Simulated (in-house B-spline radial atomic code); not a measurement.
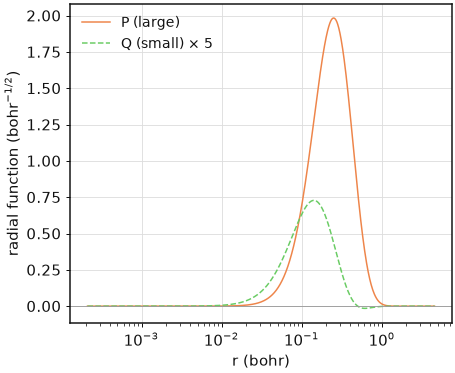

System: Am⁴³⁺ (Z = 95, 52 electrons), configuration [Kr] 4d9 4f6 7p1 (open shells shared over both j by 2j + 1). Level of theory: Dirac-Hartree-Fock, average of configuration, Fermi nucleus, basis-set limit. Computed with an in-house B-spline radial code.

The plot shows the large and small radial components of one occupied spinor.

Which spinor (n, l, j) is it?

It is 4f5/2. The spinor has κ = 3: the large component has l = 3 and 0 radial nodes, the small one has l = 2. The small component carries 0.33 % of the norm; ⟨r⟩ = 0.291 bohr and the eigenvalue is −2148 eV. The nodes of P give n − l − 1 and its extent picks the shell; Q has as many nodes as P for κ < 0 and one more for κ > 0.

The calculation behind this took 0.88 s of wall time on one thread (processor not recorded).
